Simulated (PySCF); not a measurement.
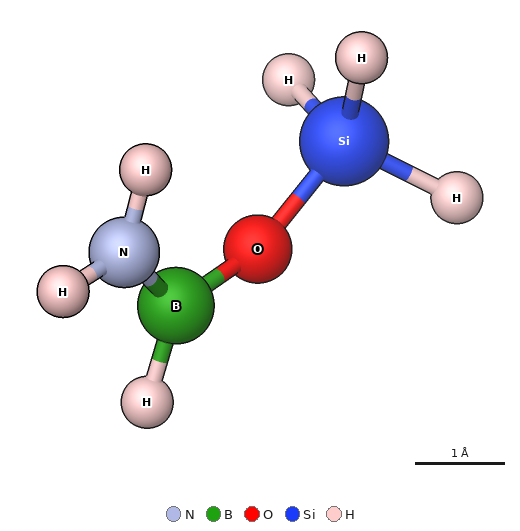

The structure (ball-and-stick view, seen at a tilt). Bond lengths as drawn: B–H 1.18 Å, B–N 1.39 Å, B–O 1.34 Å, H–N 1.00 to 1.01 Å, H–Si 1.46 to 1.47 Å and O–Si 1.60 Å.

# BSiNH6O: excited-state calculation

The run: excited-state calculation of BSiNH6O, SMILES NBO[SiH3]. Method and program: TDDFT PBE0/def2-SVPD, vertical, gas phase, core orbitals frozen in the response (PySCF 2.14.0).

The geometry comes from this level: GFN2-xTB.

### Log
```
coarse grid: 8584 points
cycle   1  E = -447.3807927397  dE =  3.486e-01  |g| = 7.006e-01  |ddm| = 4.259e+00
cycle   2  E = -447.2327785860  dE =  1.480e-01  |g| = 1.115e+00  |ddm| = 1.818e+00
cycle   3  E = -447.4761396525  dE = -2.434e-01  |g| = 9.421e-02  |ddm| = 1.113e+00
cycle   4  E = -447.4774091444  dE = -1.269e-03  |g| = 5.047e-02  |ddm| = 1.486e-01
cycle   5  E = -447.4779475130  dE = -5.384e-04  |g| = 7.370e-03  |ddm| = 4.738e-02
cycle   6  E = -447.4779605664  dE = -1.305e-05  |g| = 1.412e-03  |ddm| = 1.172e-02
cycle   7  E = -447.4779611106  dE = -5.443e-07  |g| = 1.902e-04  |ddm| = 3.108e-03
final grid: 77568 points
cycle   8  E = -447.5371109423  dE = -1.618e-05  |g| = 7.691e-03  |ddm| = 5.798e-02
cycle   9  E = -447.5370942474  dE =  1.669e-05  |g| = 1.206e-02  |ddm| = 1.676e-02
cycle  10  E = -447.5371226673  dE = -2.842e-05  |g| = 6.431e-04  |ddm| = 1.027e-02
cycle  11  E = -447.5371227764  dE = -1.091e-07  |g| = 1.572e-04  |ddm| = 1.259e-03
cycle  12  E = -447.5371227805  dE = -4.129e-09  |g| = 6.566e-05  |ddm| = 2.400e-04
cycle  13  E = -447.5371227815  dE = -9.255e-10  |g| = 1.280e-05  |ddm| = 8.846e-05
```

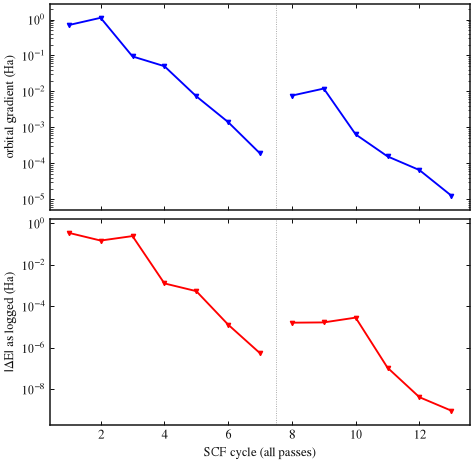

Convergence of the self-consistent field: orbital gradient and size of the energy change against the SCF cycle. The dotted line marks the change from a coarse to the final integration grid. The first 7 cycles use a coarse grid, the final grid takes over at cycle 8, and the field converges after 13 cycles in all.

```
converged SCF energy = -447.5371227815

Static polarisability (au): isotropic 53.006, principal 45.428 52.188 61.402

Singlet excitations
state   eV       nm        f      main configurations
  1   6.8782    180.3   0.03004   H->L 0.97
  2   7.3033    169.8   0.00588   H-1->L 0.93
  3   7.5809    163.5   0.01375   H->L+1 0.74, H->L+3 0.14, H-2->L 0.09
  4   7.8894    157.2   0.03358   H-1->L+2 0.76, H->L+2 0.12
  5   7.9735    155.5   0.12768   H->L+2 0.69, H-1->L+2 0.14
  6   8.0874    153.3   0.04530   H-1->L+1 0.79

Triplet excitations (Tamm-Dancoff, eV): 6.6539 6.6839
```

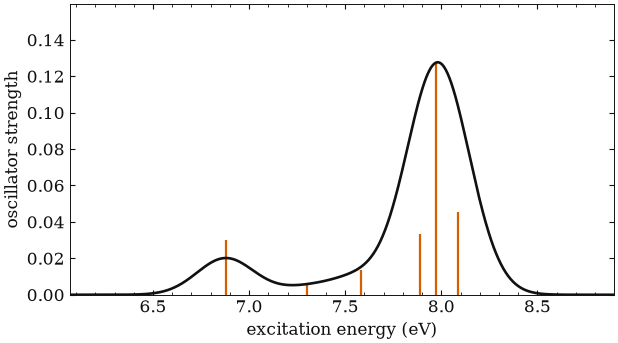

Computed excitations as sticks (degenerate states added up, dark ones marked on the axis), with a Gaussian envelope of 0.35 eV full width at half maximum, scaled to the tallest. Of the 6 states the lowest lies at 6.88 eV (f = 0.030); the strongest line is at 7.97 eV, or 155 nm (f = 0.128).

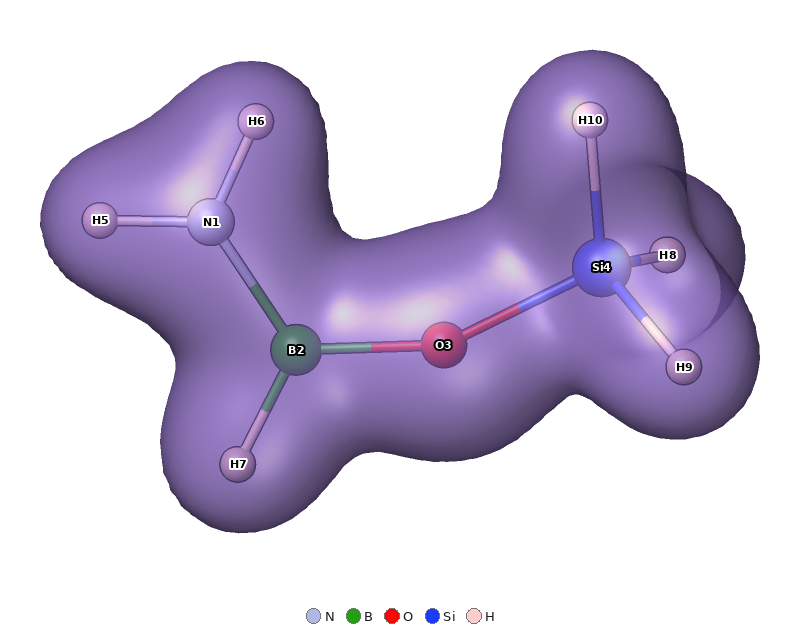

Isosurface of the total electron density at 0.2 e/Å³ (purple), seen face on. At this value the surface is in one piece. On the grid the lowest density along these lines, outside the cores, is 1.5 e/Å³ (B–O, 1.34 Å), 1.5 e/Å³ (B–N, 1.39 Å), 0.98 e/Å³ (Si–O, 1.60 Å) and 2.3 e/Å³ (N–H, 1.00 Å).

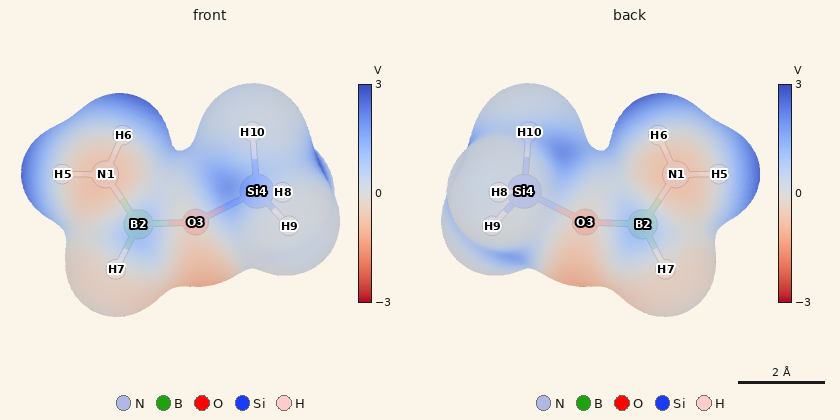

The molecular electrostatic potential painted on the density surface at 0.004 e/bohr³, seen face on and from behind; the colour scale runs from red (negative) to blue (positive). A positive charge is drawn to the negative regions and a negative charge to the positive ones. Its dipole moment is 1.77 D.

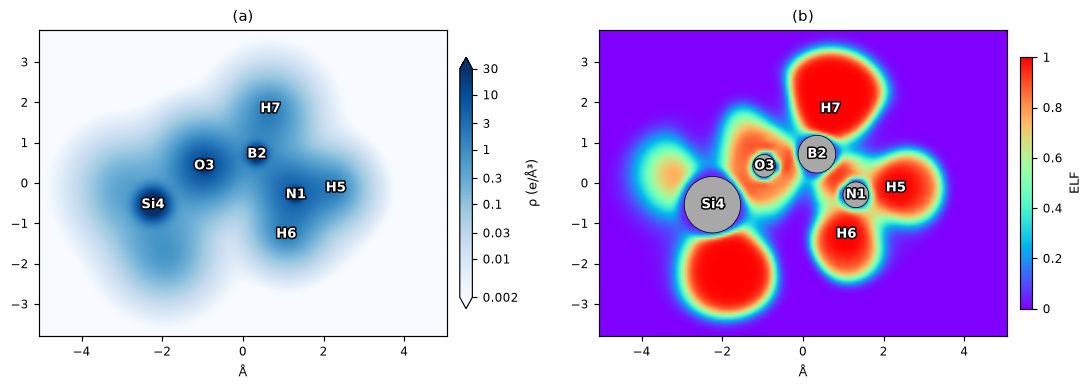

(a) electron density; (b) ELF on the plane of atoms B2, N1 and H6. Grey discs, where drawn, cover atomic cores. Atoms in the plane: N, B, O, Si and H.

This output came from the following input.

### The input
```
{"job": {"kind": "uv", "xc": "PBE0", "basis": "def2-SVPD", "nstates": 6, "ntriplets": 2}, "charge": 0, "multiplicity": 1}
N     -1.806519    -0.101053    -0.130783
B     -0.749942    -0.978697     0.112857
O      0.488129    -0.529266     0.355186
Si     1.617338     0.585118     0.576351
H     -2.750006    -0.392228    -0.310030
H     -1.686951     0.897659    -0.139058
H     -0.945493    -2.137934     0.105181
H      2.399169     0.637728    -0.660008
H      2.392451     0.111291     1.722152
H      1.050707     1.912037     0.860680
```

The first line tells a small driver script what to run in PySCF; the rest is the geometry in Å.

Launch command:
```bash
OMP_NUM_THREADS=1 python <driver script> task.json out
```

### Key numbers

```csv
quantity,value
outcome,converged
total energy,−447.537123 hartree
HOMO,−8.00 eV
LUMO,0.13 eV
dipole moment,1.77 D
mean polarisability,53.01 a.u.
lowest singlet excitation,6.88 eV
hardware,"1 CPU thread, shared host"
wall time,12 s
peak memory,0.57 GiB
```

Hardware used: one thread of Arm Neoverse V2. The machine was shared with other jobs.
